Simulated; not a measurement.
## Ligand exchange: C2H6O + C2H7AlS → C2H6S + C2H7AlO

Species: C2H6O (ethanol) `CCO`, singlet; C2H7AlS `C[CH2][AlH][SH]`, singlet; C2H6S (ethanethiol) `CCS`, singlet; C2H7AlO `C[CH2][AlH][OH]`, singlet. The partners trade OH for SH: C–OH and Al–SH bonds give way to C–SH and Al–OH.

Shapes, held fixed at every level: PBE0-D4/def2-TZVP. Flexible molecules stand in one conformer, not always the lowest. Programs: an electronic-structure code. The zero-point and thermal change to 298 K, harmonic and unscaled (PBE0-D4/def2-TZVP), is -3.2 kJ/mol.

```csv
level,kind,ΔH(298 K) (kJ/mol),less CCSD(T)/CBS estimate,core time (sum over the molecules)
SPW92/def2-TZVPP,LDA,-46.1,+10.5,14 s
PBE0-D4/def2-TZVPP,global hybrid,-46.5,+10.1,32 s
wB97X-V/def2-TZVPP,range-separated hybrid,-52.1,+4.5,81 s
B2PLYP/def2-TZVPP,double hybrid,-57.7,-1.1,53 s
MP2/def2-TZVPP,perturbation theory,-61.3,-4.7,–
CCSD/def2-SVP,coupled cluster or CI,-43.1,+13.5,–
CCSD(T)/CBS estimate,coupled cluster or CI,-56.6,0.0,15 min
```

The highest level, CCSD(T)/CBS estimate, gives ΔH(298 K) = -56.6 kJ/mol; the levels span -61.3 to -43.1. The column of differences is taken from that level and isn't an error. No measured value is set beside it here. The CBS estimate extrapolates MP2 from def2-TZVPP and def2-QZVPP and adds CCSD(T) − MP2 in the triple-zeta set, cores frozen. Core time is wall time times threads, on shared x86 and Arm servers, and rough.

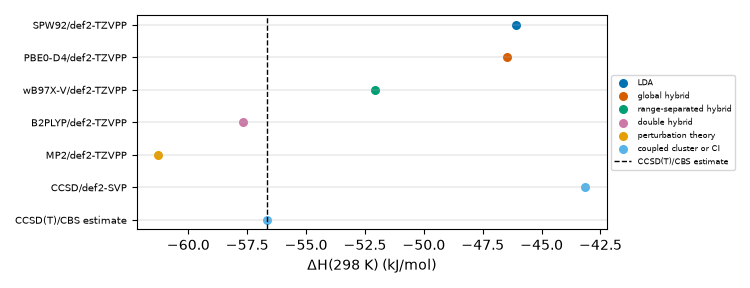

The values of the table, level by level.

Timing: 28 of the runs behind this (inputs of 9 to 11 atoms) needed 0.95 s to 6.4 min of wall time each (median 4.8 s), on 2 to 4 threads of Intel Xeon Platinum 8259CL (where recorded). For example: PBE0-D4/def2-TZVPP single point (4 runs), 1.6 to 8.5 s each; PBE0-D4/def2-TZVP vibrational analysis (4 runs), 50 s to 6.4 min each. The times give a sense of scale, and aren't a controlled comparison. Some hosts were shared with other jobs. The program was a development build.
